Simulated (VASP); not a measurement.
# Single-point calculation, with input and output: CuI

The run: single-point calculation of CuI (2 atoms in the cell). Method and program: DFT, PBE, plane waves, PAW (VASP 6.6.1).

The structure was built on a prototype by a generator. It belongs to a series of runs on one base structure; here: strained and displaced.

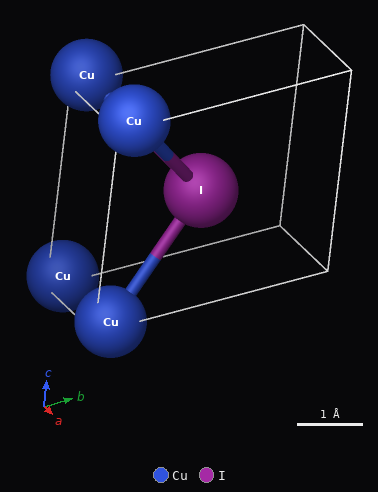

Figure 1. The structure as given in the input (ball-and-stick view of the reduced cell, seen slightly off an axis).

INCAR:
```
ENCUT = 520.000000
SIGMA = 0.020000
EDIFF = 1.00e-07
GGA = PE
PREC = Accurate
IBRION = -1
ISIF = 2
ISMEAR = -1
NBANDS = 16
NELM = 120
NSW = 0
LASPH = .TRUE.
LCHARG = .TRUE.
LELF = .TRUE.
LWAVE = .FALSE.
LREAL = .FALSE.
```

KPOINTS:
```
KPOINTS created by Atomic Simulation Environment
0
Gamma
6 6 6
0 0 0
```

POSCAR:
```
Cu I
 1.0000000000000000
     0.0021000000000000    2.8589000000000002    2.8578999999999999
     2.8997000000000002    0.0608000000000000    2.7991999999999999
     2.8914000000000000    2.7919999999999998    0.0690000000000000
 Cu  I
   1   1
Cartesian
  5.5030833699999997  2.9639911299999997  2.9280273299999999
  3.0258427600000002  2.9113611499999998  2.9756960299999995
```

Launched with:
```bash
mpirun -np 1 vasp_std
```

OSZICAR:
```
N       E                     dE             d eps       ncg     rms          rms(c)
DAV:   1     0.931865545795E+02    0.93187E+02   -0.72146E+03  3584   0.128E+03
DAV:   2     0.624345196360E+00   -0.92562E+02   -0.85337E+02  3784   0.233E+02
DAV:   3    -0.511355303746E+01   -0.57379E+01   -0.56271E+01  4848   0.612E+01
DAV:   4    -0.527155223119E+01   -0.15800E+00   -0.15796E+00  4712   0.894E+00
DAV:   5    -0.527525898247E+01   -0.37068E-02   -0.37067E-02  5224   0.136E+00    0.720E+00
DAV:   6    -0.518408521197E+01    0.91174E-01   -0.28076E+00  3832   0.455E+01    0.427E+00
DAV:   7    -0.502858622210E+01    0.15550E+00   -0.75280E-01  4016   0.282E+01    0.238E+00
DAV:   8    -0.502760009572E+01    0.98613E-03   -0.28266E-02  4816   0.121E+00    0.598E-01
DAV:   9    -0.502607732489E+01    0.15228E-02   -0.57110E-03  4864   0.215E+00    0.123E-01
DAV:  10    -0.502608462513E+01   -0.73002E-05   -0.59498E-04  4448   0.177E-01    0.263E-02
DAV:  11    -0.502609117315E+01   -0.65480E-05   -0.33000E-05  5808   0.748E-02    0.133E-02
DAV:  12    -0.502609095388E+01    0.21927E-06   -0.46450E-06  5104   0.552E-02    0.771E-03
DAV:  13    -0.502609104934E+01   -0.95451E-07   -0.16808E-06  4728   0.388E-02    0.108E-03
DAV:  14    -0.502609104636E+01    0.29706E-08   -0.92645E-08  3024   0.393E-03
   1 F= -.50260910E+01 E0= -.50257218E+01  d E =-.738525E-03
```

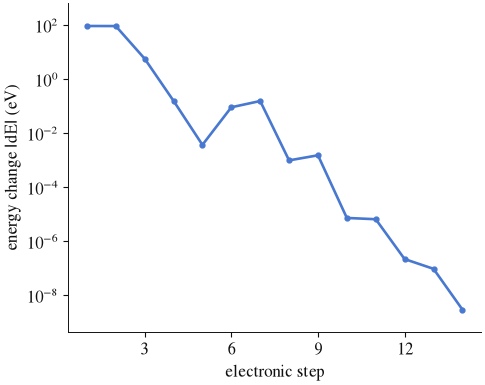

Figure 2. Convergence of the self-consistent field: energy change |dE| against the electronic step. It takes 14 electronic steps. The density is held fixed in the first few steps, and dE rises again when its update begins.

Parts of OUTCAR:
```
k-points           NKPTS =    112   k-points in BZ     NKDIM =    112   number of bands    NBANDS=     16

   NELECT =      18.0000    total number of electrons

   dimension x,y,z NGX =    30 NGY =   30 NGZ =   30
   dimension x,y,z NGXF=    60 NGYF=   60 NGZF=   60

  energy-cutoff  :      520.00
  volume of cell :       45.19
      direct lattice vectors                 reciprocal lattice vectors
     0.002100000  2.858900000  2.857900000    -0.172869196  0.174691827  0.175281347
     2.899700000  0.060800000  2.799200000     0.172223446 -0.182872771  0.182810209
     2.891400000  2.792000000  0.069000000     0.173260946  0.183270845 -0.183462286

 k-points in reciprocal lattice and weights: KPOINTS created by Atomic Simulation Env
   0.00000000  0.00000000  0.00000000       0.005
   0.16666667 -0.00000000  0.00000000       0.009
   0.33333333 -0.00000000  0.00000000       0.009
   0.50000000 -0.00000000  0.00000000       0.005
   0.00000000  0.16666667 -0.00000000       0.009
   0.16666667  0.16666667  0.00000000       0.009
   0.33333333  0.16666667  0.00000000       0.009
   0.50000000  0.16666667  0.00000000       0.009
  -0.33333333  0.16666667  0.00000000       0.009
  -0.16666667  0.16666667  0.00000000       0.009
   0.00000000  0.33333333 -0.00000000       0.009
   0.16666667  0.33333333  0.00000000       0.009
   0.33333333  0.33333333  0.00000000       0.009
   0.50000000  0.33333333  0.00000000       0.009
  -0.33333333  0.33333333 -0.00000000       0.009
  -0.16666667  0.33333333  0.00000000       0.009
   0.00000000  0.50000000 -0.00000000       0.005
   0.16666667  0.50000000 -0.00000000       0.009
   0.33333333  0.50000000 -0.00000000       0.009
   0.50000000  0.50000000  0.00000000       0.005
   0.00000000  0.00000000  0.16666667       0.009
   0.16666667 -0.00000000  0.16666667       0.009
   0.33333333 -0.00000000  0.16666667       0.009
   0.50000000 -0.00000000  0.16666667       0.009
  -0.33333333  0.00000000  0.16666667       0.009
  -0.16666667  0.00000000  0.16666667       0.009
  -0.00000000  0.16666667  0.16666667       0.009
   0.16666667  0.16666667  0.16666667       0.009
   0.33333333  0.16666667  0.16666667       0.009
   0.50000000  0.16666667  0.16666667       0.009
  -0.33333333  0.16666667  0.16666667       0.009
  -0.16666667  0.16666667  0.16666667       0.009
   0.00000000  0.33333333  0.16666667       0.009
   0.16666667  0.33333333  0.16666667       0.009
   0.33333333  0.33333333  0.16666667       0.009
   0.50000000  0.33333333  0.16666667       0.009
  -0.33333333  0.33333333  0.16666667       0.009
  -0.16666667  0.33333333  0.16666667       0.009
  -0.00000000  0.50000000  0.16666667       0.009
   0.16666667  0.50000000  0.16666667       0.009
   0.33333333  0.50000000  0.16666667       0.009
   0.50000000  0.50000000  0.16666667       0.009
  -0.33333333  0.50000000  0.16666667       0.009
  -0.16666667  0.50000000  0.16666667       0.009
   0.00000000 -0.33333333  0.16666667       0.009
   0.16666667 -0.33333333  0.16666667       0.009
   0.33333333 -0.33333333  0.16666667       0.009
   0.50000000 -0.33333333  0.16666667       0.009
  -0.33333333 -0.33333333  0.16666667       0.009
  -0.16666667 -0.33333333  0.16666667       0.009
   0.00000000 -0.16666667  0.16666667       0.009
   0.16666667 -0.16666667  0.16666667       0.009
   0.33333333 -0.16666667  0.16666667       0.009
   0.50000000 -0.16666667  0.16666667       0.009
  -0.33333333 -0.16666667  0.16666667       0.009
  -0.16666667 -0.16666667  0.16666667       0.009
  -0.00000000  0.00000000  0.33333333       0.009
   0.16666667  0.00000000  0.33333333       0.009
   0.33333333  0.00000000  0.33333333       0.009
   0.50000000 -0.00000000  0.33333333       0.009
  -0.33333333 -0.00000000  0.33333333       0.009
  -0.16666667  0.00000000  0.33333333       0.009
   0.00000000  0.16666667  0.33333333       0.009
   0.16666667  0.16666667  0.33333333       0.009
   0.33333333  0.16666667  0.33333333       0.009
   0.50000000  0.16666667  0.33333333       0.009
  -0.33333333  0.16666667  0.33333333       0.009
  -0.16666667  0.16666667  0.33333333       0.009
   0.00000000  0.33333333  0.33333333       0.009
   0.16666667  0.33333333  0.33333333       0.009
   0.33333333  0.33333333  0.33333333       0.009
   0.50000000  0.33333333  0.33333333       0.009
  -0.33333333  0.33333333  0.33333333       0.009
  -0.16666667  0.33333333  0.33333333       0.009
   0.00000000  0.50000000  0.33333333       0.009
   0.16666667  0.50000000  0.33333333       0.009
   0.33333333  0.50000000  0.33333333       0.009
   0.50000000  0.50000000  0.33333333       0.009
  -0.33333333  0.50000000  0.33333333       0.009
  -0.16666667  0.50000000  0.33333333       0.009
   0.00000000 -0.33333333  0.33333333       0.009
   0.16666667 -0.33333333  0.33333333       0.009
   0.33333333 -0.33333333  0.33333333       0.009
   0.50000000 -0.33333333  0.33333333       0.009
  -0.33333333 -0.33333333  0.33333333       0.009
  -0.16666667 -0.33333333  0.33333333       0.009
   0.00000000 -0.16666667  0.33333333       0.009
   0.16666667 -0.16666667  0.33333333       0.009
   0.33333333 -0.16666667  0.33333333       0.009
   0.50000000 -0.16666667  0.33333333       0.009
  -0.33333333 -0.16666667  0.33333333       0.009
  -0.16666667 -0.16666667  0.33333333       0.009
   0.00000000  0.00000000  0.50000000       0.005
   0.16666667  0.00000000  0.50000000       0.009
   0.33333333  0.00000000  0.50000000       0.009
   0.50000000 -0.00000000  0.50000000       0.005
   0.00000000  0.16666667  0.50000000       0.009
   0.16666667  0.16666667  0.50000000       0.009
   0.33333333  0.16666667  0.50000000       0.009
   0.50000000  0.16666667  0.50000000       0.009
  -0.33333333  0.16666667  0.50000000       0.009
  -0.16666667  0.16666667  0.50000000       0.009
   0.00000000  0.33333333  0.50000000       0.009
   0.16666667  0.33333333  0.50000000       0.009
   0.33333333  0.33333333  0.50000000       0.009
   0.50000000  0.33333333  0.50000000       0.009
  -0.33333333  0.33333333  0.50000000       0.009
  -0.16666667  0.33333333  0.50000000       0.009
   0.00000000  0.50000000  0.50000000       0.005
   0.16666667  0.50000000  0.50000000       0.009
   0.33333333  0.50000000  0.50000000       0.009
   0.50000000  0.50000000  0.50000000       0.005

 E-fermi :   6.6104

 k-point     1 :       0.0000    0.0000    0.0000
  band No.  band energies     occupation
      1      -7.8971      2.00000
      2       3.4426      2.00000
      3       3.8176      2.00000
      4       4.0473      2.00000
      5       4.5031      2.00000
      6       4.5335      2.00000
      7       5.3789      2.00000
      8       5.6209      2.00000
      9       5.8778      2.00000
     10       7.8095      0.00000
     11      13.1758      0.00000
     12      13.5944      0.00000
     13      13.9170      0.00000
     14      14.7896      0.00000
     15      15.7765      0.00000
     16      16.2255      0.00000

 k-point     2 :       0.1667   -0.0000    0.0000
  band No.  band energies     occupation
      1      -7.6935      2.00000
      2       2.5825      2.00000
      3       3.4591      2.00000
      4       3.7864      2.00000
      5       4.4978      2.00000
      6       4.5444      2.00000
      7       4.7895      2.00000
      8       5.9573      2.00000
      9       6.0473      2.00000
     10       9.2259      0.00000
     11      12.4550      0.00000
     12      13.2930      0.00000
     13      13.4115      0.00000
     14      14.4562      0.00000
     15      15.4752      0.00000
     16      15.6358      0.00000

 k-point     3 :       0.3333   -0.0000    0.0000
  band No.  band energies     occupation
      1      -7.2176      2.00000
      2       0.7884      2.00000
      3       3.0334      2.00000
      4       3.3510      2.00000
      5       4.6002      2.00000
      6       4.6478      2.00000
      7       4.7580      2.00000
      8       6.2268      2.00000
      9       6.4267      1.99979
     10       9.8519      0.00000
     11      11.8949      0.00000
     12      12.1818      0.00000
     13      12.6276      0.00000
     14      15.5803      0.00000
     15      16.4223      0.00000
     16      16.8430      0.00000

 k-point     4 :       0.5000   -0.0000    0.0000
  band No.  band energies     occupation
      1      -6.9296      2.00000
      2      -0.0262      2.00000
      3       2.8670      2.00000
      4       3.1757      2.00000
      5       4.6813      2.00000
      6       4.7094      2.00000
      7       4.7962      2.00000
      8       6.2532      2.00000
      9       6.6278      0.58951
     10       9.7392      0.00000
     11      11.3898      0.00000
     12      11.6357      0.00000
     13      12.6695      0.00000
     14      17.2413      0.00000
     15      18.3213      0.00000
     16      18.8107      0.00000

 k-point     5 :       0.0000    0.1667   -0.0000
  band No.  band energies     occupation
      1      -7.6741      2.00000
      2       2.7650      2.00000
      3       3.5000      2.00000
      4       3.5188      2.00000
      5       4.5212      2.00000
      6       4.5421      2.00000
      7       4.8651      2.00000
      8       5.7903      2.00000
      9       6.0908      2.00000
     10       9.1970      0.00000
     11      12.5857      0.00000
     12      12.9122      0.00000
     13      13.3543      0.00000
     14      14.6720      0.00000
     15      15.0646      0.00000
     16      15.4867      0.00000

 [... the levels of 106 k-points are left out ...]

 k-point   112 :       0.5000    0.5000    0.5000
  band No.  band energies     occupation
      1      -6.9326      2.00000
      2      -0.0302      2.00000
      3       2.8768      2.00000
      4       3.1794      2.00000
      5       4.6803      2.00000
      6       4.7083      2.00000
      7       4.7946      2.00000
      8       6.2499      2.00000
      9       6.6266      0.61489
     10       9.7523      0.00000
     11      11.4051      0.00000
     12      11.6438      0.00000
     13      12.6743      0.00000
     14      17.2356      0.00000
     15      18.3320      0.00000
     16      18.7928      0.00000

  Total        2.7360667      0.7255865      0.7256929      0.0735166     -0.2925035     -0.0780027
  in kB       97.0149637     25.7277175     25.7314872      2.6067372    -10.3715383     -2.7658047
  external PRESSURE =      49.4913895 kB  Pullay stress =       0.0000000 kB

 POSITION                                       TOTAL-FORCE (eV/Angst)
 -----------------------------------------------------------------------------------
      5.50308      2.96399      2.92803         0.546716      0.006241     -0.004803
      3.02584      2.91136      2.97570        -0.546716     -0.006241      0.004803
 -----------------------------------------------------------------------------------
    total drift:                               -0.000156     -0.000342     -0.000156

  FREE ENERGIE OF THE ION-ELECTRON SYSTEM (eV)
  ---------------------------------------------------
  free  energy   TOTEN  =        -5.0260910464 eV

  energy  without entropy=       -5.0253525209  energy(sigma->0) =       -5.02572178
```

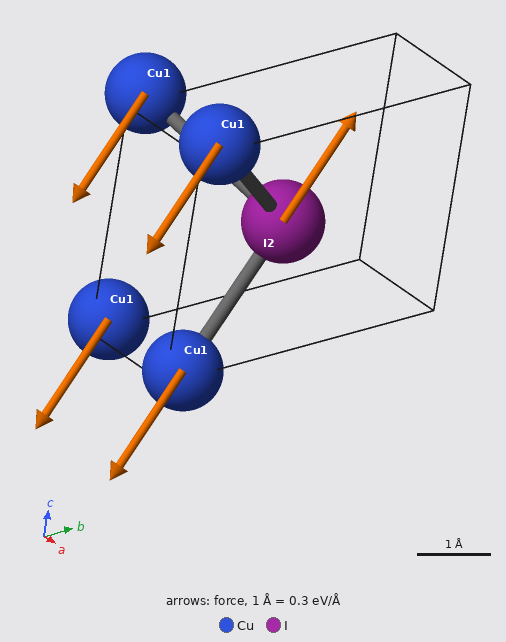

Figure 3. Forces on the atoms as orange arrows (ball-and-stick view of the reduced cell, seen slightly off an axis; atoms are numbered from 1 in the order of the input). The largest act on Cu1 (0.55 eV/Å); I2 (0.55 eV/Å). The geometry is not a stationary point of this energy.

Results in brief:

```csv
quantity,value
outcome,converged
space group (tolerance 0.01 Å),Cm (8)
electrons treated,18
free energy,−5.0261 eV
Fermi energy,6.610 eV
band gap,none (metallic)
pressure,4.95 GPa
largest force (length of the vector),0.547 eV/Å
hardware,"1 CPU thread, shared host"
wall time,35 s
peak memory,0.23 GiB
```

Hardware: one MPI rank of Intel Xeon 6975P-C. The machine was shared with other jobs.
